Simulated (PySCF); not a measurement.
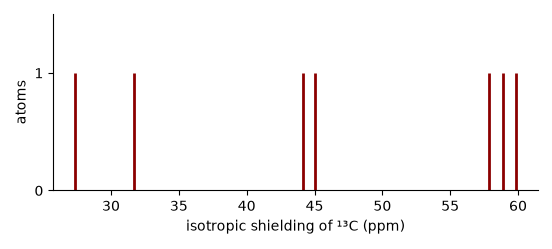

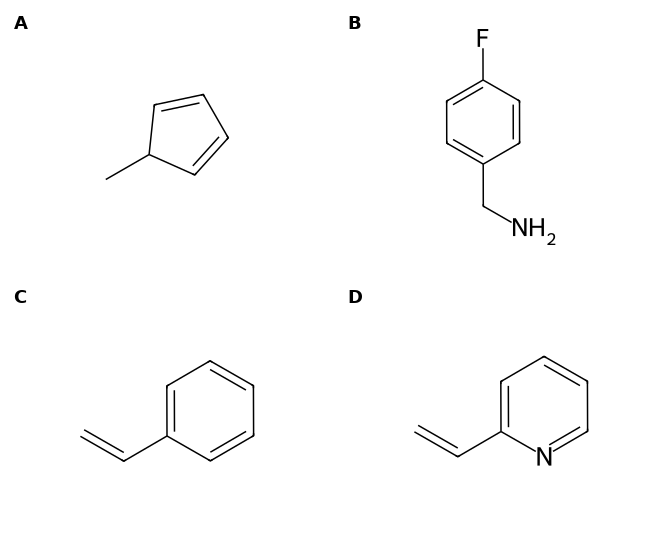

The sticks are computed shieldings of one of the molecules, for one fixed geometry (PBE0-D3(BJ)/def2-SVP) with near-equal lines merged to their mean. Low shielding means a high chemical shift. Method: GIAO B97-2/pcSseg-1 NMR shielding, non-relativistic, gas phase (PySCF 2.14.0).

Question: Match the spectrum to a structure.

Answer: D, `C=Cc1ccccn1`. Its 7 C atoms give lines at 27.4, 31.7, 44.1, 45.0, 57.8, 58.9, 59.8 ppm.

Timing: 4 timed runs behind this (B97-2/pcSseg-1 NMR shielding; inputs of 14 to 17 atoms) took 11 to 24 s of wall time each, on one thread (processor not recorded).
